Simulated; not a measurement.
# Electron bands of 1T-GeTe₂ under 2H-VTe₂ by spin

1T-GeTe₂ under 2H-VTe₂; a = 3.630 Å in the plane. A PBE calculation by the program (a plane-wave cutoff of 420 eV and 18 × 18 × 1 k-points). The cell of 6 atoms carries a moment of 0.98 μB. Zero is the Fermi level, the same for both spins.

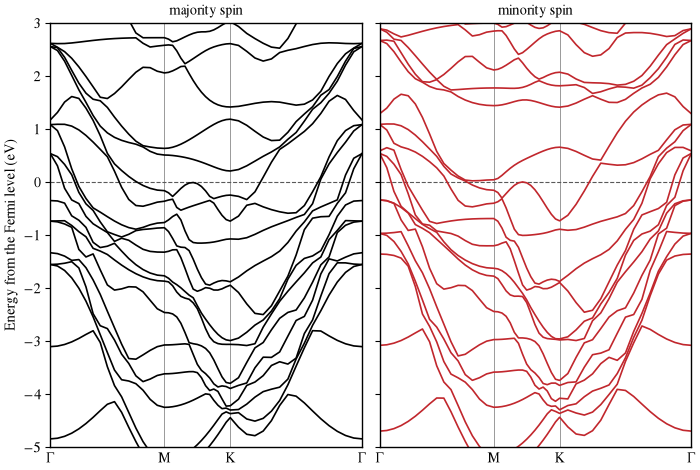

Five majority bands cross the Fermi level. Five minority bands cross the Fermi level. The bands are those of this one magnetic state; whether another order of the moments lies lower isn't tested here. Spin–orbit coupling is left out.

The run (SCF, bands and DOS, PBE-D4, spin-polarised, VGeTe4, 6 atoms, k-mesh 18×18×1, cutoff 420 eV) took 100 s on 4 threads of Arm Neoverse V1, shared host.
